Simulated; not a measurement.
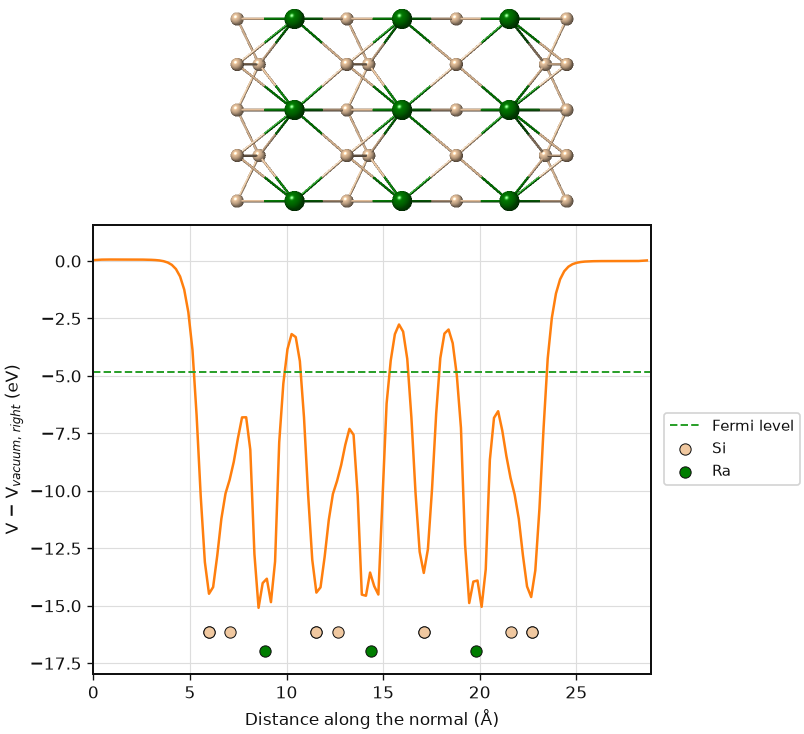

Plane-averaged electrostatic potential energy of an electron across the slab; circles at the bottom mark the heights of the atoms. The structure is drawn too.

This input was run:

```
crystal:
  lattice:
    - [4.6217062683, 0.0, 0.0]
    - [0.0, 4.6217062683, 0.0]
    - [0.0, 0.0, 28.8651188049]
  atoms:
    - { symbol: Si, position: [0.5, 0.0, 0.2145953979] }
    - { symbol: Si, position: [0.0, 0.5, 0.2145953979] }
    - { symbol: Ra, position: [0.0, 0.0, 0.3154127347] }
    - { symbol: Si, position: [0.5, 0.5, 0.253108315] }
    - { symbol: Si, position: [0.5, 0.0, 0.4076039034] }
    - { symbol: Si, position: [0.0, 0.5, 0.4076039034] }
    - { symbol: Ra, position: [0.0, 0.0, 0.5044648161] }
    - { symbol: Si, position: [0.5, 0.5, 0.4457358848] }
    - { symbol: Si, position: [0.5, 0.0, 0.5997645118] }
    - { symbol: Si, position: [0.0, 0.5, 0.5997645118] }
    - { symbol: Ra, position: [0.0, 0.0, 0.6930590382] }
    - { symbol: Si, position: [0.5, 0.5, 0.756434037] }
    - { symbol: Si, position: [0.5, 0.0, 0.7939287741] }
    - { symbol: Si, position: [0.0, 0.5, 0.7939287741] }
basis:
  ecutwfc: 600
  ecutrho_ratio: 5
kpoints:
  mp_grid: { grid: [8, 8, 1] }
  band_path:
    path: [[0.5, 0, 0], [0, 0, 0], [0.5, 0.5, 0], [0.5, 0, 0]]
    npoints: 12
hamiltonian:
  xc: pbe
scf:
  occupations: { method: gaussian, width: 0.1 }
  n_extra_bands: 34
output:
  forces: true
  eigenvalues: true
  populations: true
  fatbands: true
  write_density: true
  write_potential: true
  elf: true
  volumetric_format: npy
efield:
  axis: 3
  dipole_correction: true
  ramp_width: 0.04
```

Command:
```bash
dft run input.yaml --threads 2 --pin off --max-ram 5632MiB --backend cpu --events-out ev --progress --plain --runs-dir out
```

Q: What is the work function?

A: The work function is 4.85 eV at the right face and 4.91 eV at the left.

Q: How thick are slab and vacuum?

A: The outermost atoms are 16.7 Å apart, which leaves 12.1 Å of vacuum in a cell 28.9 Å high.

Spin-orbit coupling is left out, which matters for Ra.

Cost: the PBE single point behind this (14 atoms in its input) needed 8.1 min of wall time on 2 threads of Arm Neoverse V1, with a peak memory of 3.6 GiB. The host was shared with other jobs. The program was a development build.
